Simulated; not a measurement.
**Molecular dynamics of BHF2 (part 1 of 4)**

The run: molecular dynamics of BHF2. Method and program: RKS B3LYP-D4/def2-SVP.

It belongs to a series of runs on one base structure; here: dynamics from the highest image of the converged band. Figures and captions count atoms from 1; the log counts them from 0 in places.

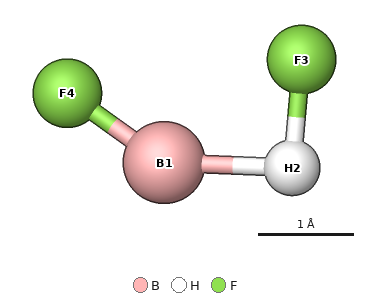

Fig. 1: The input geometry (ball-and-stick view, seen at a tilt; atoms are numbered from 1 in the order of the input). Bond lengths as drawn: B–F 1.27 Å, B–H 1.38 Å and F–H 1.14 Å.

The input:
```yaml
crystal:
  periodic: [false, false, false]
  atoms:
    - { symbol: B, position_ang: [-0.327999, 4.0e-06, 0.341632] }
    - { symbol: H, position_ang: [0.871038, 8.0e-06, 1.025979] }
    - { symbol: F, position_ang: [1.493826, -1.0e-05, 0.06542] }
    - { symbol: F, position_ang: [-0.913165, -2.0e-06, -0.78423] }
basis:
  gaussian: { orbitals: def2-SVP }
hamiltonian:
  xc: b3lyp
  dispersion: d4
md:
  timestep: 0.5
  n_steps: 200
  ensemble: nve
  temperature: 100.0
  initial_velocities: maxwell_boltzmann
  seed: 7337
```

Hardware: 1 thread of Arm Neoverse V1, 24 GiB of memory available, shared host.

Command:
```bash
dft run input.yaml --threads 1 --pin off --max-ram 2048MiB --backend cpu --events-out ev --progress --plain --runs-dir out
```

Output:
```
Engine: dft, aarch64-unknown-linux-gnu
Functional definition: B3LYP
  parameter a0 = 0.2
  parameter ax = 0.72
  parameter ac = 0.81
  exchange = (1 - a0 - ax)*slater_x + ax*b88_x + a0*exact_x
  correlation = (1 - ac)*vwn_rpa_c + ac*lyp_c
504 factors; integrals over basis functions are off by at most 3.4e-4 eV
mean field evaluation 1: about -6118.0073 eV, gradient 3.6e1 eV
mean field evaluation 2: about -6109.9418 eV, gradient 7.9e1 eV
mean field evaluation 4: about -6120.0436 eV, gradient 3.9e0 eV
mean field evaluation 8: about -6120.0650 eV, gradient 1.4e-2 eV
mean field -6120.06503403 eV, -224.9082416716 hartree, gradient 4.7e-5 eV, S^2 0.000000; 0 other end points of the search recorded, 0 dependent functions left out
the calculation of the forces begins
reference -6120.06519822 eV, -224.9082477055 hartree; 12, 12 occupied and 35, 35 virtual orbitals, 504 factors
md step     0: t =     0.00 fs  T =   100.0 K  F+E_penalty+E_count = -6120.11455813 eV  E_kin = 0.025852 eV  conserved = -6120.08870613 eV  (23 SCF iters)
these checks for a lower state are left out or cut short: starts, cluster_reference, orbital_swaps, neighbouring_geometries, increment
504 factors; integrals over basis functions are off by at most 3.4e-4 eV
mean field evaluation 16: about -6120.0644 eV, gradient 3.6e-1 eV
mean field -6120.06478228 eV, -224.9082324197 hartree, gradient 2.0e-5 eV, S^2 0.000000; 0 other end points of the search recorded, 0 dependent functions left out
the calculation of the forces begins
reference -6120.06494651 eV, -224.9082384553 hartree; 12, 12 occupied and 35, 35 virtual orbitals, 504 factors
md step     1: t =     0.50 fs  T =    99.0 K  F+E_penalty+E_count = -6120.11429540 eV  E_kin = 0.025590 eV  conserved = -6120.08870527 eV  (22 SCF iters)
[... from here on the SCF iterations and repeated set-up lines of each step are left out, up to the last step ...]
md step     2: t =     1.00 fs  T =    95.0 K  F+E_penalty+E_count = -6120.11325932 eV  E_kin = 0.024562 eV  conserved = -6120.08869773 eV  (21 SCF iters)
md step     3: t =     1.50 fs  T =    88.5 K  F+E_penalty+E_count = -6120.11157257 eV  E_kin = 0.022888 eV  conserved = -6120.08868430 eV  (21 SCF iters)
md step     4: t =     2.00 fs  T =    80.4 K  F+E_penalty+E_count = -6120.10945080 eV  E_kin = 0.020784 eV  conserved = -6120.08866659 eV  (21 SCF iters)
md step     5: t =     2.50 fs  T =    71.7 K  F+E_penalty+E_count = -6120.10717629 eV  E_kin = 0.018529 eV  conserved = -6120.08864699 eV  (21 SCF iters)
md step     6: t =     3.00 fs  T =    63.6 K  F+E_penalty+E_count = -6120.10506135 eV  E_kin = 0.016433 eV  conserved = -6120.08862799 eV  (21 SCF iters)
md step     7: t =     3.50 fs  T =    57.2 K  F+E_penalty+E_count = -6120.10340818 eV  E_kin = 0.014796 eV  conserved = -6120.08861195 eV  (22 SCF iters)
md step     8: t =     4.00 fs  T =    53.7 K  F+E_penalty+E_count = -6120.10247175 eV  E_kin = 0.013871 eV  conserved = -6120.08860060 eV  (22 SCF iters)
md step     9: t =     4.50 fs  T =    53.5 K  F+E_penalty+E_count = -6120.10243269 eV  E_kin = 0.013838 eV  conserved = -6120.08859466 eV  (21 SCF iters)
md step    10: t =     5.00 fs  T =    57.2 K  F+E_penalty+E_count = -6120.10338565 eV  E_kin = 0.014792 eV  conserved = -6120.08859371 eV  (21 SCF iters)
md step    11: t =     5.50 fs  T =    64.8 K  F+E_penalty+E_count = -6120.10534600 eV  E_kin = 0.016749 eV  conserved = -6120.08859650 eV  (22 SCF iters)
md step    12: t =     6.00 fs  T =    76.1 K  F+E_penalty+E_count = -6120.10827273 eV  E_kin = 0.019673 eV  conserved = -6120.08860006 eV  (22 SCF iters)
md step    13: t =     6.50 fs  T =    90.9 K  F+E_penalty+E_count = -6120.11210797 eV  E_kin = 0.023506 eV  conserved = -6120.08860173 eV  (28 SCF iters)
md step    14: t =     7.00 fs  T =   109.2 K  F+E_penalty+E_count = -6120.11682208 eV  E_kin = 0.028224 eV  conserved = -6120.08859847 eV  (28 SCF iters)
md step    15: t =     7.50 fs  T =   131.0 K  F+E_penalty+E_count = -6120.12246225 eV  E_kin = 0.033875 eV  conserved = -6120.08858745 eV  (28 SCF iters)
md step    16: t =     8.00 fs  T =   157.2 K  F+E_penalty+E_count = -6120.12919768 eV  E_kin = 0.040631 eV  conserved = -6120.08856630 eV  (28 SCF iters)
md step    17: t =     8.50 fs  T =   188.9 K  F+E_penalty+E_count = -6120.13735792 eV  E_kin = 0.048825 eV  conserved = -6120.08853315 eV  (28 SCF iters)
md step    18: t =     9.00 fs  T =   228.1 K  F+E_penalty+E_count = -6120.14746374 eV  E_kin = 0.058977 eV  conserved = -6120.08848660 eV  (28 SCF iters)
md step    19: t =     9.50 fs  T =   277.8 K  F+E_penalty+E_count = -6120.16025138 eV  E_kin = 0.071826 eV  conserved = -6120.08842551 eV  (23 SCF iters)
md step    20: t =    10.00 fs  T =   341.7 K  F+E_penalty+E_count = -6120.17669269 eV  E_kin = 0.088344 eV  conserved = -6120.08834896 eV  (28 SCF iters)
md step    21: t =    10.50 fs  T =   424.6 K  F+E_penalty+E_count = -6120.19801381 eV  E_kin = 0.109758 eV  conserved = -6120.08825610 eV  (28 SCF iters)
md step    22: t =    11.00 fs  T =   532.1 K  F+E_penalty+E_count = -6120.22571329 eV  E_kin = 0.137567 eV  conserved = -6120.08814634 eV  (28 SCF iters, 3 dispersion substeps)
md step    23: t =    11.50 fs  T =   671.4 K  F+E_penalty+E_count = -6120.26157902 eV  E_kin = 0.173559 eV  conserved = -6120.08801960 eV  (28 SCF iters, 3 dispersion substeps)
md step    24: t =    12.00 fs  T =   850.3 K  F+E_penalty+E_count = -6120.30769911 eV  E_kin = 0.219822 eV  conserved = -6120.08787682 eV  (28 SCF iters, 3 dispersion substeps)
md step    25: t =    12.50 fs  T =  1078.2 K  F+E_penalty+E_count = -6120.36646033 eV  E_kin = 0.278740 eV  conserved = -6120.08772043 eV  (28 SCF iters, 3 dispersion substeps)
md step    26: t =    13.00 fs  T =  1365.4 K  F+E_penalty+E_count = -6120.44052690 eV  E_kin = 0.352973 eV  conserved = -6120.08755429 eV  (27 SCF iters, 3 dispersion substeps)
md step    27: t =    13.50 fs  T =  1722.9 K  F+E_penalty+E_count = -6120.53279827 eV  E_kin = 0.445415 eV  conserved = -6120.08738339 eV  (27 SCF iters, 3 dispersion substeps)
md step    28: t =    14.00 fs  T =  2162.8 K  F+E_penalty+E_count = -6120.64635089 eV  E_kin = 0.559138 eV  conserved = -6120.08721333 eV  (26 SCF iters, 3 dispersion substeps)
md step    29: t =    14.50 fs  T =  2697.3 K  F+E_penalty+E_count = -6120.78436155 eV  E_kin = 0.697308 eV  conserved = -6120.08705379 eV  (27 SCF iters, 3 dispersion substeps)
md step    30: t =    15.00 fs  T =  3338.4 K  F+E_penalty+E_count = -6120.94996207 eV  E_kin = 0.863037 eV  conserved = -6120.08692496 eV  (26 SCF iters, 3 dispersion substeps)
md step    31: t =    15.50 fs  T =  4096.6 K  F+E_penalty+E_count = -6121.14592782 eV  E_kin = 1.059055 eV  conserved = -6120.08687249 eV  (27 SCF iters, 3 dispersion substeps)
md step    32: t =    16.00 fs  T =  4978.5 K  F+E_penalty+E_count = -6121.37401526 eV  E_kin = 1.287030 eV  conserved = -6120.08698546 eV  (26 SCF iters, 3 dispersion substeps)
md step    33: t =    16.50 fs  T =  5981.6 K  F+E_penalty+E_count = -6121.63375726 eV  E_kin = 1.546364 eV  conserved = -6120.08739356 eV  (25 SCF iters, 3 dispersion substeps)
md step    34: t =    17.00 fs  T =  7088.7 K  F+E_penalty+E_count = -6121.92079091 eV  E_kin = 1.832565 eV  conserved = -6120.08822545 eV  (24 SCF iters, 3 dispersion substeps)
md step    35: t =    17.50 fs  T =  8261.6 K  F+E_penalty+E_count = -6122.22531456 eV  E_kin = 2.135800 eV  conserved = -6120.08951490 eV  (23 SCF iters, 3 dispersion substeps)
md step    36: t =    18.00 fs  T =  9441.1 K  F+E_penalty+E_count = -6122.53183104 eV  E_kin = 2.440717 eV  conserved = -6120.09111402 eV  (22 SCF iters, 3 dispersion substeps)
md step    37: t =    18.50 fs  T = 10554.1 K  F+E_penalty+E_count = -6122.82116367 eV  E_kin = 2.728456 eV  conserved = -6120.09270719 eV  (22 SCF iters, 3 dispersion substeps)
md step    38: t =    19.00 fs  T = 11529.1 K  F+E_penalty+E_count = -6123.07445441 eV  E_kin = 2.980497 eV  conserved = -6120.09395726 eV  (23 SCF iters, 3 dispersion substeps)
md step    39: t =    19.50 fs  T = 12311.0 K  F+E_penalty+E_count = -6123.27731418 eV  E_kin = 3.182648 eV  conserved = -6120.09466666 eV  (22 SCF iters, 3 dispersion substeps)
md step    40: t =    20.00 fs  T = 12870.8 K  F+E_penalty+E_count = -6123.42218230 eV  E_kin = 3.327347 eV  conserved = -6120.09483535 eV  (22 SCF iters, 3 dispersion substeps)
md step    41: t =    20.50 fs  T = 13205.3 K  F+E_penalty+E_count = -6123.50843658 eV  E_kin = 3.413827 eV  conserved = -6120.09460989 eV  (22 SCF iters, 3 dispersion substeps)
md step    42: t =    21.00 fs  T = 13331.5 K  F+E_penalty+E_count = -6123.54067459 eV  E_kin = 3.446453 eV  conserved = -6120.09422154 eV  (23 SCF iters, 5 dispersion substeps)
md step    43: t =    21.50 fs  T = 13270.5 K  F+E_penalty+E_count = -6123.52449297 eV  E_kin = 3.430677 eV  conserved = -6120.09381600 eV  (23 SCF iters, 5 dispersion substeps)
md step    44: t =    22.00 fs  T = 13040.3 K  F+E_penalty+E_count = -6123.46465319 eV  E_kin = 3.371187 eV  conserved = -6120.09346585 eV  (23 SCF iters, 5 dispersion substeps)
md step    45: t =    22.50 fs  T = 12661.8 K  F+E_penalty+E_count = -6123.36661523 eV  E_kin = 3.273327 eV  conserved = -6120.09328834 eV  (22 SCF iters, 5 dispersion substeps)
md step    46: t =    23.00 fs  T = 12148.1 K  F+E_penalty+E_count = -6123.23379935 eV  E_kin = 3.140525 eV  conserved = -6120.09327469 eV  (23 SCF iters, 5 dispersion substeps)
md step    47: t =    23.50 fs  T = 11503.7 K  F+E_penalty+E_count = -6123.06729930 eV  E_kin = 2.973939 eV  conserved = -6120.09336020 eV  (23 SCF iters, 5 dispersion substeps)
md step    48: t =    24.00 fs  T = 10729.7 K  F+E_penalty+E_count = -6122.86727838 eV  E_kin = 2.773845 eV  conserved = -6120.09343358 eV  (23 SCF iters, 5 dispersion substeps)
md step    49: t =    24.50 fs  T =  9831.0 K  F+E_penalty+E_count = -6122.63483815 eV  E_kin = 2.541504 eV  conserved = -6120.09333438 eV  (23 SCF iters, 5 dispersion substeps)
md step    50: t =    25.00 fs  T =  8825.2 K  F+E_penalty+E_count = -6122.37437292 eV  E_kin = 2.281489 eV  conserved = -6120.09288345 eV  (23 SCF iters, 5 dispersion substeps)
md step    51: t =    25.50 fs  T =  7752.5 K  F+E_penalty+E_count = -6122.09609307 eV  E_kin = 2.004166 eV  conserved = -6120.09192740 eV  (23 SCF iters, 5 dispersion substeps)
md step    52: t =    26.00 fs  T =  6682.7 K  F+E_penalty+E_count = -6121.81802859 eV  E_kin = 1.727611 eV  conserved = -6120.09041747 eV  (23 SCF iters, 5 dispersion substeps)
md step    53: t =    26.50 fs  T =  5716.4 K  F+E_penalty+E_count = -6121.56632769 eV  E_kin = 1.477814 eV  conserved = -6120.08851381 eV  (24 SCF iters, 5 dispersion substeps)
md step    54: t =    27.00 fs  T =  4973.9 K  F+E_penalty+E_count = -6121.37247417 eV  E_kin = 1.285850 eV  conserved = -6120.08662387 eV  (27 SCF iters, 5 dispersion substeps)
md step    55: t =    27.50 fs  T =  4570.9 K  F+E_penalty+E_count = -6121.26698685 eV  E_kin = 1.181667 eV  conserved = -6120.08531959 eV  (27 SCF iters, 5 dispersion substeps)
md step    56: t =    28.00 fs  T =  4586.9 K  F+E_penalty+E_count = -6121.27093022 eV  E_kin = 1.185795 eV  conserved = -6120.08513533 eV  (23 SCF iters, 5 dispersion substeps)
md step    57: t =    28.50 fs  T =  5035.2 K  F+E_penalty+E_count = -6121.38807282 eV  E_kin = 1.301713 eV  conserved = -6120.08636001 eV  (27 SCF iters, 5 dispersion substeps)
md step    58: t =    29.00 fs  T =  5844.5 K  F+E_penalty+E_count = -6121.59988004 eV  E_kin = 1.510921 eV  conserved = -6120.08895859 eV  (27 SCF iters, 5 dispersion substeps)
md step    59: t =    29.50 fs  T =  6867.5 K  F+E_penalty+E_count = -6121.86791903 eV  E_kin = 1.775398 eV  conserved = -6120.09252060 eV  (27 SCF iters, 5 dispersion substeps)
md step    60: t =    30.00 fs  T =  7913.4 K  F+E_penalty+E_count = -6122.14274368 eV  E_kin = 2.045781 eV  conserved = -6120.09696302 eV  (23 SCF iters, 5 dispersion substeps)
md step    61: t =    30.50 fs  T =  8738.0 K  F+E_penalty+E_count = -6122.36069330 eV  E_kin = 2.258946 eV  conserved = -6120.10174690 eV  (23 SCF iters, 5 dispersion substeps)
md step    62: t =    31.00 fs  T =  9104.6 K  F+E_penalty+E_count = -6122.45948911 eV  E_kin = 2.353719 eV  conserved = -6120.10577021 eV  (23 SCF iters, 5 dispersion substeps)
md step    63: t =    31.50 fs  T =  8859.6 K  F+E_penalty+E_count = -6122.39634464 eV  E_kin = 2.290377 eV  conserved = -6120.10596757 eV  (23 SCF iters, 5 dispersion substeps)
md step    64: t =    32.00 fs  T =  8120.3 K  F+E_penalty+E_count = -6122.19669772 eV  E_kin = 2.099263 eV  conserved = -6120.09743510 eV  (23 SCF iters, 5 dispersion substeps)
md step    65: t =    32.50 fs  T =  7486.4 K  F+E_penalty+E_count = -6122.01604679 eV  E_kin = 1.935385 eV  conserved = -6120.08066141 eV  (23 SCF iters, 5 dispersion substeps)
md step    66: t =    33.00 fs  T =  7863.4 K  F+E_penalty+E_count = -6122.10538354 eV  E_kin = 2.032845 eV  conserved = -6120.07253864 eV  (22 SCF iters, 5 dispersion substeps)
md step    67: t =    33.50 fs  T =  9610.0 K  F+E_penalty+E_count = -6122.57178065 eV  E_kin = 2.484366 eV  conserved = -6120.08741467 eV  (22 SCF iters, 5 dispersion substeps)
md step    68: t =    34.00 fs  T = 11977.4 K  F+E_penalty+E_count = -6123.20522674 eV  E_kin = 3.096385 eV  conserved = -6120.10884157 eV  (22 SCF iters, 5 dispersion substeps)
md step    69: t =    34.50 fs  T = 13819.9 K  F+E_penalty+E_count = -6123.68984578 eV  E_kin = 3.572715 eV  conserved = -6120.11713117 eV  (22 SCF iters, 5 dispersion substeps)
md step    70: t =    35.00 fs  T = 14549.1 K  F+E_penalty+E_count = -6123.87402332 eV  E_kin = 3.761222 eV  conserved = -6120.11280097 eV  (22 SCF iters, 5 dispersion substeps)
md step    71: t =    35.50 fs  T = 14249.0 K  F+E_penalty+E_count = -6123.78788834 eV  E_kin = 3.683656 eV  conserved = -6120.10423270 eV  (22 SCF iters, 5 dispersion substeps)
md step    72: t =    36.00 fs  T = 13296.0 K  F+E_penalty+E_count = -6123.53399189 eV  E_kin = 3.437278 eV  conserved = -6120.09671370 eV  (22 SCF iters, 5 dispersion substeps)
md step    73: t =    36.50 fs  T = 12063.8 K  F+E_penalty+E_count = -6123.21069872 eV  E_kin = 3.118730 eV  conserved = -6120.09196849 eV  (23 SCF iters, 5 dispersion substeps)
md step    74: t =    37.00 fs  T = 10789.5 K  F+E_penalty+E_count = -6122.87857777 eV  E_kin = 2.789294 eV  conserved = -6120.08928401 eV  (25 SCF iters, 5 dispersion substeps)
md step    75: t =    37.50 fs  T =  9614.2 K  F+E_penalty+E_count = -6122.57372223 eV  E_kin = 2.485465 eV  conserved = -6120.08825726 eV  (27 SCF iters, 5 dispersion substeps)
md step    76: t =    38.00 fs  T =  8592.8 K  F+E_penalty+E_count = -6122.30952690 eV  E_kin = 2.221414 eV  conserved = -6120.08811274 eV  (23 SCF iters, 5 dispersion substeps)
md step    77: t =    38.50 fs  T =  7727.5 K  F+E_penalty+E_count = -6122.08606106 eV  E_kin = 1.997708 eV  conserved = -6120.08835332 eV  (27 SCF iters, 5 dispersion substeps)
md step    78: t =    39.00 fs  T =  6999.3 K  F+E_penalty+E_count = -6121.89813862 eV  E_kin = 1.809469 eV  conserved = -6120.08866999 eV  (27 SCF iters, 5 dispersion substeps)
md step    79: t =    39.50 fs  T =  6384.8 K  F+E_penalty+E_count = -6121.73949304 eV  E_kin = 1.650594 eV  conserved = -6120.08889919 eV  (27 SCF iters, 5 dispersion substeps)
md step    80: t =    40.00 fs  T =  5865.0 K  F+E_penalty+E_count = -6121.60521042 eV  E_kin = 1.516230 eV  conserved = -6120.08898087 eV  (27 SCF iters, 5 dispersion substeps)
md step    81: t =    40.50 fs  T =  5430.1 K  F+E_penalty+E_count = -6121.49270333 eV  E_kin = 1.403789 eV  conserved = -6120.08891467 eV  (27 SCF iters, 5 dispersion substeps)
md step    82: t =    41.00 fs  T =  5079.0 K  F+E_penalty+E_count = -6121.40176538 eV  E_kin = 1.313035 eV  conserved = -6120.08873036 eV  (24 SCF iters, 5 dispersion substeps)
md step    83: t =    41.50 fs  T =  4818.5 K  F+E_penalty+E_count = -6121.33415509 eV  E_kin = 1.245687 eV  conserved = -6120.08846787 eV  (24 SCF iters, 5 dispersion substeps)
md step    84: t =    42.00 fs  T =  4660.6 K  F+E_penalty+E_count = -6121.29301530 eV  E_kin = 1.204852 eV  conserved = -6120.08816336 eV  (24 SCF iters, 5 dispersion substeps)
md step    85: t =    42.50 fs  T =  4620.4 K  F+E_penalty+E_count = -6121.28232401 eV  E_kin = 1.194478 eV  conserved = -6120.08784624 eV  (24 SCF iters, 5 dispersion substeps)
md step    86: t =    43.00 fs  T =  4714.9 K  F+E_penalty+E_count = -6121.30643407 eV  E_kin = 1.218892 eV  conserved = -6120.08754239 eV  (23 SCF iters, 5 dispersion substeps)
md step    87: t =    43.50 fs  T =  4960.4 K  F+E_penalty+E_count = -6121.36965776 eV  E_kin = 1.282375 eV  conserved = -6120.08728238 eV  (24 SCF iters, 5 dispersion substeps)
md step    88: t =    44.00 fs  T =  5371.7 K  F+E_penalty+E_count = -6121.47579076 eV  E_kin = 1.388681 eV  conserved = -6120.08710964 eV  (24 SCF iters, 5 dispersion substeps)
md step    89: t =    44.50 fs  T =  5958.2 K  F+E_penalty+E_count = -6121.62742701 eV  E_kin = 1.540326 eV  conserved = -6120.08710127 eV  (24 SCF iters, 5 dispersion substeps)
md step    90: t =    45.00 fs  T =  6720.6 K  F+E_penalty+E_count = -6121.82481548 eV  E_kin = 1.737421 eV  conserved = -6120.08739420 eV  (24 SCF iters, 5 dispersion substeps)
md step    91: t =    45.50 fs  T =  7642.9 K  F+E_penalty+E_count = -6122.06407704 eV  E_kin = 1.975842 eV  conserved = -6120.08823477 eV  (24 SCF iters, 5 dispersion substeps)
md step    92: t =    46.00 fs  T =  8678.8 K  F+E_penalty+E_count = -6122.33376658 eV  E_kin = 2.243640 eV  conserved = -6120.09012614 eV  (23 SCF iters, 5 dispersion substeps)
md step    93: t =    46.50 fs  T =  9719.0 K  F+E_penalty+E_count = -6122.60601953 eV  E_kin = 2.512558 eV  conserved = -6120.09346127 eV  (23 SCF iters, 5 dispersion substeps)
md step    94: t =    47.00 fs  T = 10593.5 K  F+E_penalty+E_count = -6122.83819443 eV  E_kin = 2.738639 eV  conserved = -6120.09955582 eV  (23 SCF iters, 5 dispersion substeps)
md step    95: t =    47.50 fs  T = 10993.2 K  F+E_penalty+E_count = -6122.95024095 eV  E_kin = 2.841950 eV  conserved = -6120.10829050 eV  (23 SCF iters, 5 dispersion substeps)
md step    96: t =    48.00 fs  T = 10513.5 K  F+E_penalty+E_count = -6122.83517231 eV  E_kin = 2.717946 eV  conserved = -6120.11722675 eV  (23 SCF iters, 5 dispersion substeps)
md step    97: t =    48.50 fs  T =  8840.4 K  F+E_penalty+E_count = -6122.40335493 eV  E_kin = 2.285422 eV  conserved = -6120.11793333 eV  (23 SCF iters, 5 dispersion substeps)
md step    98: t =    49.00 fs  T =  6241.7 K  F+E_penalty+E_count = -6121.71208816 eV  E_kin = 1.613593 eV  conserved = -6120.09849513 eV  (23 SCF iters, 5 dispersion substeps)
md step    99: t =    49.50 fs  T =  4026.6 K  F+E_penalty+E_count = -6121.10817946 eV  E_kin = 1.040961 eV  conserved = -6120.06721806 eV  (23 SCF iters, 5 dispersion substeps)
md step   100: t =    50.00 fs  T =  3815.7 K  F+E_penalty+E_count = -6121.05210009 eV  E_kin = 0.986422 eV  conserved = -6120.06567815 eV  (23 SCF iters, 5 dispersion substeps)
md step   101: t =    50.50 fs  T =  5681.1 K  F+E_penalty+E_count = -6121.56578081 eV  E_kin = 1.468684 eV  conserved = -6120.09709730 eV  (23 SCF iters, 5 dispersion substeps)
md step   102: t =    51.00 fs  T =  8027.3 K  F+E_penalty+E_count = -6122.19425456 eV  E_kin = 2.075210 eV  conserved = -6120.11904502 eV  (23 SCF iters, 5 dispersion substeps)
md step   103: t =    51.50 fs  T =  9449.2 K  F+E_penalty+E_count = -6122.56202645 eV  E_kin = 2.442798 eV  conserved = -6120.11922801 eV  (23 SCF iters, 5 dispersion substeps)
md step   104: t =    52.00 fs  T =  9638.0 K  F+E_penalty+E_count = -6122.60092839 eV  E_kin = 2.491607 eV  conserved = -6120.10932093 eV  (26 SCF iters, 5 dispersion substeps)
md step   105: t =    52.50 fs  T =  8965.9 K  F+E_penalty+E_count = -6122.41662188 eV  E_kin = 2.317869 eV  conserved = -6120.09875320 eV  (23 SCF iters, 5 dispersion substeps)
md step   106: t =    53.00 fs  T =  7947.6 K  F+E_penalty+E_count = -6122.14547829 eV  E_kin = 2.054608 eV  conserved = -6120.09087050 eV  (23 SCF iters, 5 dispersion substeps)
```

Timing: the B3LYP-D4/def2-SVP dynamics run behind this (4 atoms in its input) took 2.6 min on one thread of Arm Neoverse V1. The machine was shared, and the program was a development build.
